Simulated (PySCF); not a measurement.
# C₃H₁₀FSi₂ (doublet): what the fields show

Input

```
{"job": {"kind": "epr", "basis": "pcH-1"}, "charge": 0, "multiplicity": 2}
F     -2.308631    -1.182462     0.475315
C     -1.666063    -0.900127    -0.710881
C     -0.462512    -0.003364    -0.463713
Si    -1.021092     1.533942     0.532767
C      0.664157    -0.794847     0.204443
Si     2.219163     0.228085     0.593525
H     -1.382265    -1.866963    -1.144512
H     -2.408525    -0.415276    -1.354493
H     -0.114354     0.326730    -1.450683
H     -0.173457     2.688152     0.242235
H     -2.439630     1.815363     0.334438
H      0.939686    -1.633363    -0.444215
H      0.278839    -1.236536     1.126820
H      2.547718     1.063799    -0.566054
H      3.331900    -0.689963     0.848731
H      1.987466     1.075774     1.764865
```

Run with:

```sh
OMP_NUM_THREADS=1 python probes_run.py task.json out
```

Geometry: GFN2-xTB.

These are results of UKS B3LYP, pcH-1 on C F H Si, non-relativistic, mean-field spin-orbit, GIAO in PySCF, not measurements.

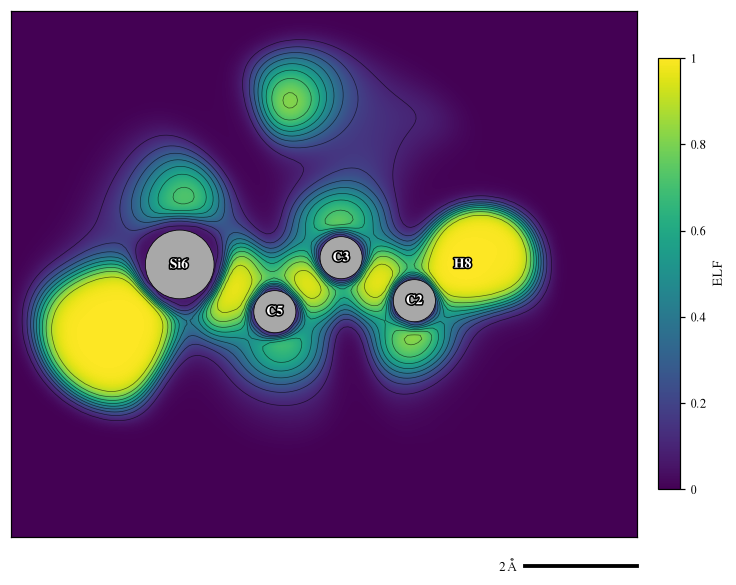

Figure 1. Electron localisation function on the plane of atoms C3, C5 and Si6. Grey discs cover the atomic cores.

### What do the fields say about this system?

- The plane passes through C, Si and H nuclei.
- C–C (1.52 Å): the ELF peaks at about 0.95 between the atoms (localised, covalent bonding).
- C–Si (1.90 Å): the ELF peaks at about 0.95 between the atoms: a covalent bond.
- C–H (1.10 Å): the ELF climbs to about 1 towards the hydrogen, as it does in any bond to H: a covalent bond by its length.

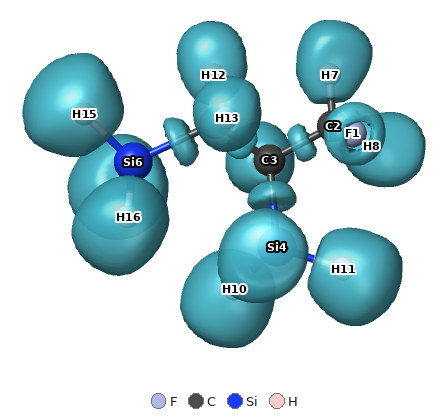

Figure 2. Isosurface of the ELF at 0.85 (cyan), seen across its widest extent. Only the valence region is drawn (cores and ρ < 0.01 e/Å³ removed).

### Where are the electrons localised?

The ELF exceeds this value in two regions between bonded C–C atoms (shared pairs), two regions between bonded C–Si atoms (shared pairs), ten regions around hydrogen nuclei, one lobe on Si, pointing away from the bonds (non-bonding electrons) and one region wrapped around F (its lone pairs, merged into a ring or cap). Profiles from the grid: C–F (1.38 Å): the ELF peaks at about 0.85 between the atoms; a shared but strongly polarised pair.

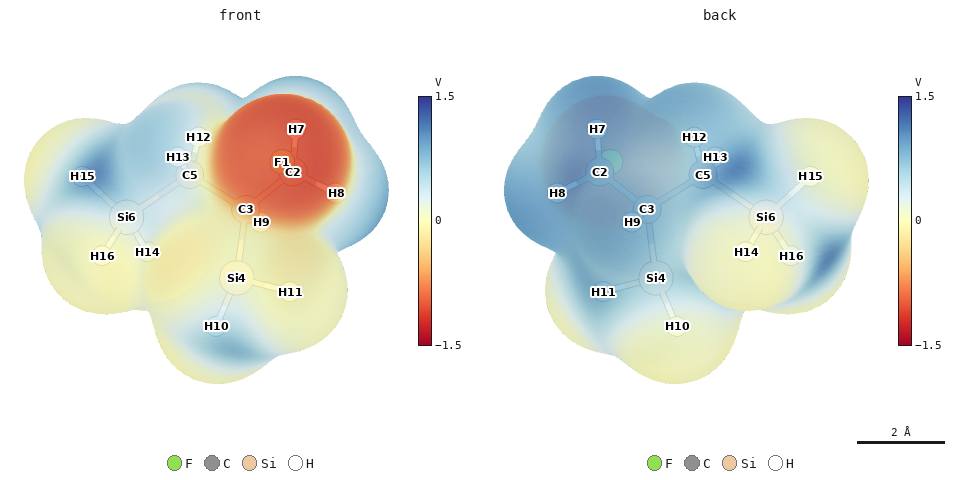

Figure 3. The electrostatic potential painted on the density surface at 0.002 e/bohr³, seen from the front and from behind; red is negative and blue positive.

### Describe the electrostatic potential map.

The most negative region (about −1.0 V) lies over F1, the most positive (about +1.1 V) over C2 and Si6.

The PySCF run behind this (16 atoms in its input) took 85 s on one thread of Arm Neoverse V1, with a peak memory of 0.97 GiB. The host was shared, so the time is rough.
